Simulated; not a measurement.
**Cl2FHSSn: vertical energies of changing the electron count**

What does it cost to change the electron count of Cl2FHSSn? Wanted for Cl2FHSSn: vertical energies of changing the electron count. SMILES: [F][Sn]([SH])([Cl])[Cl].

Program: an electronic-structure code through its Python package. Level of theory: MP2/def2-SVPD. These are calculated values, not measurements.

**1. The structure**

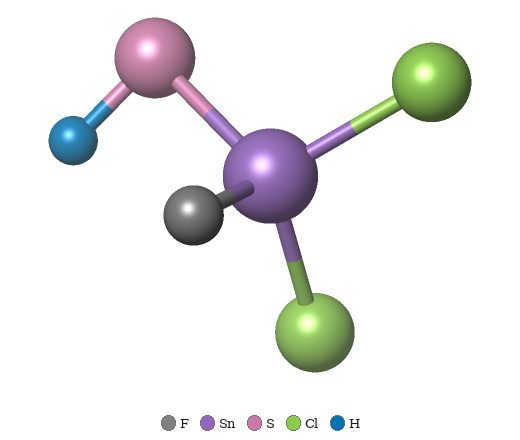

The starting structure, viewed from a chosen angle; fluorine grey, tin purple, sulfur pink, chlorine green, hydrogen blue.

No structure file is read: the coordinates are typed or built in the script.

**2. Script**

File cl2fhssn.py:

```python
"""Removing and adding an electron on Cl2FHSSn at fixed geometry."""

import dft as az


def energy_of(molecule, charge=0, unpaired=0):
    calc = molecule.calculation().basis(gaussian="def2-SVPD").correlation("mp2")
    if charge:
        calc = calc.charge(charge)
    if unpaired:
        calc = calc.spin("collinear", total=unpaired)
    return calc.run(threads=1).report["free_energy_ev"]

GEOMETRY = """
F    -1.83860    0.34990    0.85810
Sn   -0.39150   -0.03110   -0.31560
S     1.37740   -0.95930    0.98730
Cl   -0.99330   -1.58290   -1.94120
Cl    0.36070    1.92780   -1.39740
H     1.52740    0.23170    1.76260
"""

cl2fhssn = az.Crystal.molecule()
for line in GEOMETRY.strip().splitlines():
    symbol, *xyz = line.split()
    cl2fhssn = cl2fhssn.atom(symbol, [float(v) for v in xyz])

# total-energy differences at one geometry
parent = energy_of(cl2fhssn, 0, 0)
cation = energy_of(cl2fhssn, 1, 1)
print(f"E(N)   = {parent:.5f} eV")
print(f"E(N-1) = {cation:.5f} eV  (1 unpaired)")
print(f"vertical ionisation energy {cation - parent:.3f} eV")
anion = energy_of(cl2fhssn, -1, 1)
print(f"E(N+1) = {anion:.5f} eV  (1 unpaired)")
print(f"vertical electron affinity {parent - anion:.3f} eV" + ("" if anion < parent else " (unbound in this basis)"))
print(f"fundamental gap IP - EA = {cation + anion - 2 * parent:.3f} eV")
```

**3. The input behind the calls**

The engine receives this input (first run):

```yaml
crystal:
  periodic: [false, false, false]
  atoms:
    - { symbol: F, position_ang: [-1.8386, 0.3499, 0.8581] }
    - { symbol: Sn, position_ang: [-0.3915, -0.0311, -0.3156] }
    - { symbol: S, position_ang: [1.3774, -0.9593, 0.9873] }
    - { symbol: Cl, position_ang: [-0.9933, -1.5829, -1.9412] }
    - { symbol: Cl, position_ang: [0.3607, 1.9278, -1.3974] }
    - { symbol: H, position_ang: [1.5274, 0.2317, 1.7626] }
basis:
  gaussian:
    orbitals: def2-SVPD
correlation:
  method: mp2
```

**4. The run**

Launch:

```bash
$ python cl2fhssn.py
```

The program printed:

```text
E(N)   = -44363.03730 eV
E(N-1) = -44352.42774 eV  (1 unpaired)
vertical ionisation energy 10.610 eV
E(N+1) = -44364.17824 eV  (1 unpaired)
vertical electron affinity 1.141 eV
fundamental gap IP - EA = 9.469 eV
```

Run time: 28 s. Hardware: 1 thread of Arm Neoverse V2, shared host; peak memory 0.67 GiB.

**5. Inputs of later runs**

The engine's inputs for the other runs:

Run 2, against run 1:

```diff
@@ -12,0 +13,4 @@
+magnetization:
+  spin_polarized: true
+  initial_magnetization: 1.0
+total_charge: 1.0
```

Run 3, against run 1:

```diff
@@ -12,0 +13,4 @@
+magnetization:
+  spin_polarized: true
+  initial_magnetization: 1.0
+total_charge: -1.0
```

Lines on the test bed's own set-up are left out of the output.

**6. What each run gave**

From the records of these 3 runs:

```tsv
run	system	unpaired or total moment	energy (eV)	<S²>	iterations in all	CPU time (s)
1	Cl2FHSSn	not set	-44363.0373	0.00	14	4.8
2	Cl2FHSSn, charge +1	1	-44352.4277	0.76	48	16
3	Cl2FHSSn, charge -1	1	-44364.1782	0.76	16	7.4
```

Totals carry meaning only in balanced differences at one level of theory.

**7. Results**

| quantity | value |
| --- | --- |
| vertical ionisation energy | 10.610 eV |
| vertical electron affinity | 1.141 eV |
| runs compared | 3 |

What this shows: The ionisation energy is a difference of two total energies at the neutral geometry. The anion lies below the neutral molecule at this geometry. At this unrelaxed geometry removing an electron costs 10.61 eV and adding one releases 1.14 eV. Notes:
- The geometry is a force-field or estimated start, not a minimum of this method, and the basis set is short of its limit. All parts are taken at fixed geometry, without zero-point energy. At an unrelaxed start these energies can be a whole eV from those at the minimum, and a small affinity can change sign.
- def2 sets replace the cores of elements past krypton by effective core potentials.
